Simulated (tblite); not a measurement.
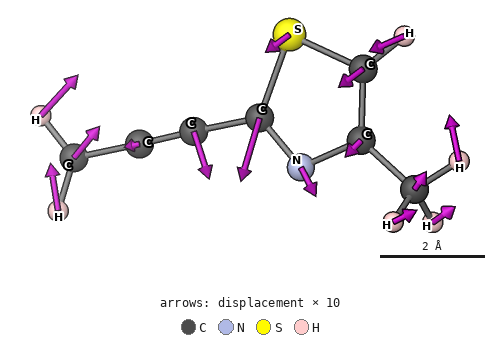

This is a relaxation of C₇H₆NS (multiplicity 2). The starting structure is drawn; purple arrows show the displacements, magnified 10 times. The two geometries are superimposed by the best rigid fit.

The picture is a ball-and-stick view, seen at a tilt.

All numbers below come from GFN2-xTB geometry optimisation, gas phase in tblite. 

Question: What happened in the run?

Answer: A C atom moves most after the best rigid fit: 0.13 Å. By element the largest moves are C 0.13 Å, H 0.11 Å, N 0.07 Å, S 0.06 Å. Among the contacts that change: C–C 1.428 → 1.327 Å, C–S 1.727 → 1.806 Å, C–C 1.434 → 1.356 Å, C–C 1.189 → 1.240 Å. Bond angles that change, for instance: C–C–N 122.4° → 127.4°, N–C–S 115.5° → 112.6°, H–C–H 120.8° → 118.0°. Over 38 geometry steps the energy falls by 10.4 kcal/mol.

The GFN2-xTB geometry optimisation behind this (15 atoms in its input) took 0.45 s (wall time) on one thread of Intel Xeon Platinum 8259CL, with a peak memory of 0.18 GiB. The host was shared, so the time is rough.
